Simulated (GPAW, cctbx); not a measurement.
# Spherical atoms fitted to a bonded crystal: SrHfO₃

SrHfO₃ (space group Pm3̄m, No. 221); a = 4.157 Å. X-ray intensities were simulated from a PBE density from GPAW (a 550 eV cutoff and 5 × 5 × 5 k-points), with known thermal motion and noise (60,000 counts for the strongest reflection, and 1 % on top), and then refined in cctbx with spherical atoms, as is usual. The goodness of fit tells how far the misfit exceeds the noise, for three ranges of the data; d is the spacing of the reflecting planes.

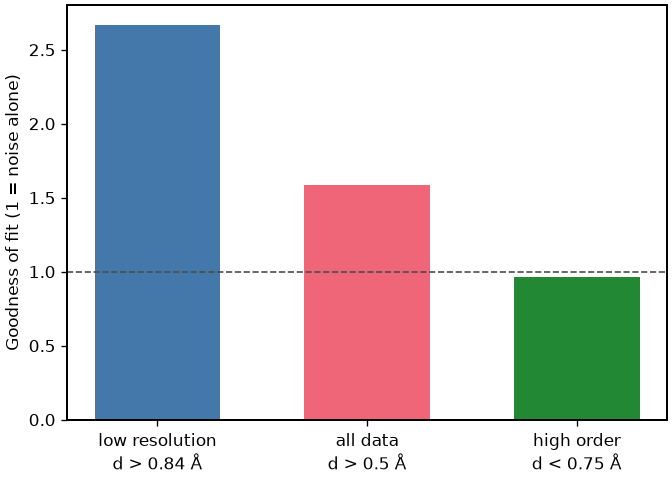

With the low-resolution data alone the goodness of fit is 2.7, with the high-order data 1.0. Electrons moved by bonding scatter mostly to low angles, and spherical atoms can't follow them there. In all three fits the displacement parameters stay within 5 % or three standard uncertainties of the true ones.

The run says nothing on whether this crystal structure is the stable one.

Measured cost of the runs behind these results (SrHfO3), on shared hosts:

| program | run | level | atoms | k-mesh | cutoff | hardware | runs | wall time |
| --- | --- | --- | --- | --- | --- | --- | --- | --- |
| GPAW | SCF and density | PBE | 5 | 5×5×5 | 550 eV | 4 MPI ranks of Arm Neoverse V1 | 1 | 9.8 s |
| cctbx | simulated reflections | – | – | – | – | 1 thread of Arm Neoverse V1 | 1 | 0.37 s |
| cctbx | refinement | – | – | – | – | 1 thread of Arm Neoverse V1 | 3 | 0.43 to 0.46 s each |

Each time is that of one step. Some steps read the files of earlier runs, which need not all be listed here.
